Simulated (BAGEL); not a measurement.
# HF/def2-TZVP (density fitting with qzvpp-jkfit) run of AlGeH5 (SMILES [AlH2][GeH3])

Aim: the vertical singlet–triplet gap of AlGeH5 at HF/def2-TZVP (density fitting with qzvpp-jkfit), from 2 runs. 

The results are computed with BAGEL 1.2.2.

4 further runs of the same task are left out: 4 that didn't finish. Runs told in other sessions of the task aren't counted.

**1. The structure to begin with**

AlGeH5 has 7 atoms, charge 0, and is taken as a singlet. SMILES: `[AlH2][GeH3]`. The shape is that of a PBE0-D4/def2-TZVP optimisation.

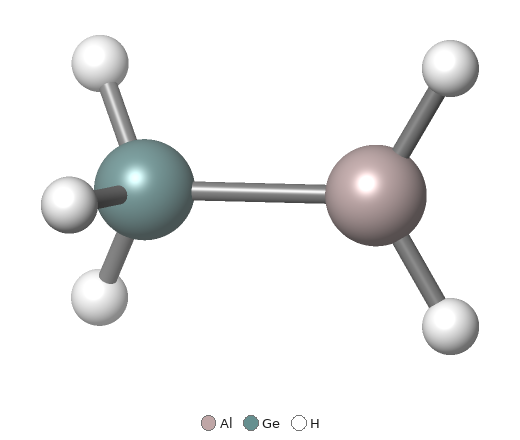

The structure, seen from a chosen angle (aluminium light grey, germanium teal, hydrogen white).

**2. A single-point energy at HF/def2-TZVP (density fitting with qzvpp-jkfit)**

calc.json reads:

```json
{ "bagel" : [

{
  "title" : "molecule",
  "basis" : "def2-tzvp.json",
  "df_basis" : "qzvpp-jkfit",
  "angstrom" : true,
  "geometry" : [
    { "atom" : "Al", "xyz" : [   -0.310000,   -1.404200,    0.123800 ] },
    { "atom" : "Ge", "xyz" : [    0.252900,    0.995600,   -0.122800 ] },
    { "atom" : "H", "xyz" : [    0.625200,   -2.362300,    0.977100 ] },
    { "atom" : "H", "xyz" : [   -1.622500,   -1.993300,   -0.547700 ] },
    { "atom" : "H", "xyz" : [   -0.281000,    1.612500,   -1.430100 ] },
    { "atom" : "H", "xyz" : [   -0.371600,    1.813400,    1.028700 ] },
    { "atom" : "H", "xyz" : [    1.768500,    1.270300,   -0.074600 ] }
  ]
},
{
  "title" : "hf",
  "charge" : 0
},
{
  "title" : "print",
  "file" : "orbitals.molden",
  "orbitals" : true
}

]}
```

The basis set def2-TZVP is read from a file made from the Basis Set Exchange's data (not shown).

Launch:

```console
$ BAGEL_NUM_THREADS=1 BAGEL calc.json > calc.out
```

The log of the run:

```text
* using 1 threads per process

  ===============================================================
  ===============================================================

  *** Geometry ***

  { "atom" : "Al", "xyz" : [     -0.585815,     -2.653553,      0.233948 ] },
  { "atom" : "Ge", "xyz" : [      0.477912,      1.881411,     -0.232058 ] },
  { "atom" : "H", "xyz" : [      1.181457,     -4.464100,      1.846451 ] },
  { "atom" : "H", "xyz" : [     -3.066081,     -3.766791,     -1.035003 ] },
  { "atom" : "H", "xyz" : [     -0.531013,      3.047183,     -2.702497 ] },
  { "atom" : "H", "xyz" : [     -0.702222,      3.426829,      1.943961 ] },
  { "atom" : "H", "xyz" : [      3.341981,      2.400519,     -0.140974 ] },

  Number of auxiliary basis functions:      484

  Since a DF basis is specified, we compute 2- and 3-index integrals:
    o Being stored without compression. Storage requirement is 0.051 GB

  Number of basis functions:      115
  Number of electrons      :       50

    * METHOD: MOLECULE                             0.26

  *** RHF ***

  === Nuclear Repulsion ===
   147.6890316176

      * DIIS with orbital gradients will be used.

  === RHF iteration (def2-tzvp.json) ===
      0      -2320.13816036          0.00642999           0.10
      1      -2320.17626344          0.00196709           0.09
      2      -2320.17998486          0.00037285           0.09
      3      -2320.18010571          0.00007584           0.09
      4      -2320.18011268          0.00001707           0.09
      5      -2320.18011303          0.00000473           0.09
      6      -2320.18011306          0.00000197           0.10
      7      -2320.18011306          0.00000060           0.10
      8      -2320.18011306          0.00000015           0.09
      9      -2320.18011306          0.00000006           0.09
     10      -2320.18011306          0.00000002           0.10
     11      -2320.18011306          0.00000000           0.09
    * SCF iteration converged.

    * Permanent dipole moment:
           (    0.028363,     0.196510,     0.007534) a.u.

    * METHOD: HF                                   1.39

    * METHOD: PRINT                                0.02

  ===============================================================
```

Run time: 1.8 s. Hardware: 1 thread of Arm Neoverse V2, shared host; peak memory 0.16 GiB.

**3. The triplet at the same level**

calc.json reads:

```json
{ "bagel": [

{
  "title": "molecule",
  "basis": "def2-tzvp.json",
  "df_basis": "qzvpp-jkfit",
  "angstrom": true,
  "geometry": [
    { "atom": "Al", "xyz": [   -0.310000,   -1.404200,    0.123800 ] },
    { "atom": "Ge", "xyz": [    0.252900,    0.995600,   -0.122800 ] },
    { "atom": "H", "xyz": [    0.625200,   -2.362300,    0.977100 ] },
    { "atom": "H", "xyz": [   -1.622500,   -1.993300,   -0.547700 ] },
    { "atom": "H", "xyz": [   -0.281000,    1.612500,   -1.430100 ] },
    { "atom": "H", "xyz": [   -0.371600,    1.813400,    1.028700 ] },
    { "atom": "H", "xyz": [    1.768500,    1.270300,   -0.074600 ] }
  ]
},
{ "title": "uhf", "nopen": 2 },
{ "title": "print", "file": "orbitals.molden", "orbitals": true }

]}
```

The basis set def2-TZVP is read from a file made from the Basis Set Exchange's data (not shown).

Launch:

```console
$ BAGEL_NUM_THREADS=1 BAGEL calc.json > calc.out
```

The log of the run:

```text
* using 1 threads per process

  ===============================================================
  ===============================================================

  *** Geometry ***

  { "atom" : "Al", "xyz" : [     -0.585815,     -2.653553,      0.233948 ] },
  { "atom" : "Ge", "xyz" : [      0.477912,      1.881411,     -0.232058 ] },
  { "atom" : "H", "xyz" : [      1.181457,     -4.464100,      1.846451 ] },
  { "atom" : "H", "xyz" : [     -3.066081,     -3.766791,     -1.035003 ] },
  { "atom" : "H", "xyz" : [     -0.531013,      3.047183,     -2.702497 ] },
  { "atom" : "H", "xyz" : [     -0.702222,      3.426829,      1.943961 ] },
  { "atom" : "H", "xyz" : [      3.341981,      2.400519,     -0.140974 ] },

  Number of auxiliary basis functions:      484

  Since a DF basis is specified, we compute 2- and 3-index integrals:
    o Being stored without compression. Storage requirement is 0.051 GB

  Number of basis functions:      115
  Number of electrons      :       50

    * METHOD: MOLECULE                             0.27

  *** Open-shell HF ***

  === Nuclear Repulsion ===
   147.6890316176

      * DIIS with orbital gradients will be used.

  === UHF iteration (def2-tzvp.json) ===
      0      -2319.97803921          0.01388807           0.19
      1      -2320.03602231          0.00513459           0.19
      2      -2320.04415842          0.00226180           0.19
      3      -2320.04630237          0.00136085           0.19
      4      -2320.04735666          0.00053969           0.18
      5      -2320.04769938          0.00024742           0.18
      6      -2320.04784779          0.00006605           0.18
      7      -2320.04786836          0.00003121           0.19
      8      -2320.04787571          0.00001421           0.19
      9      -2320.04787682          0.00000949           0.20
     10      -2320.04787728          0.00000475           0.19
     11      -2320.04787731          0.00000193           0.19
     12      -2320.04787731          0.00000076           0.20
     13      -2320.04787732          0.00000049           0.20
     14      -2320.04787732          0.00000033           0.20
     15      -2320.04787732          0.00000015           0.19
     16      -2320.04787732          0.00000009           0.20
     17      -2320.04787732          0.00000006           0.20
     18      -2320.04787732          0.00000003           0.19
     19      -2320.04787732          0.00000001           0.18
     20      -2320.04787732          0.00000001           0.19
    * SCF iteration converged.

    * S^2 (UHF) is 2.0104

    * Permanent dipole moment:
           (   -0.258045,    -1.214855,     0.084654) a.u.

    * METHOD: UHF                                  4.29

    * METHOD: PRINT                                0.02

  ===============================================================
```

Wall time 4.8 s (1 thread of Arm Neoverse V2, shared host); peak memory 0.16 GiB.

**4. Outcome**

Level: HF/def2-TZVP (density fitting with qzvpp-jkfit).

| quantity | value |
| --- | --- |
| singlet: total energy | -2320.18011 Eh |
| singlet: dipole moment | 0.51 D |
| singlet: HOMO energy | -10.08 eV |
| singlet: LUMO energy | 0.61 eV |
| singlet: HOMO–LUMO gap | 10.68 eV |
| triplet: total energy | -2320.04788 Eh |
| triplet: dipole moment | 3.16 D |
| triplet: ⟨S²⟩ | 2.010 |
| vertical energy of the triplet above the singlet | 3.598 eV |

**Reading.** At this shape the triplet lies 3.60 eV (83 kcal/mol) above the singlet.
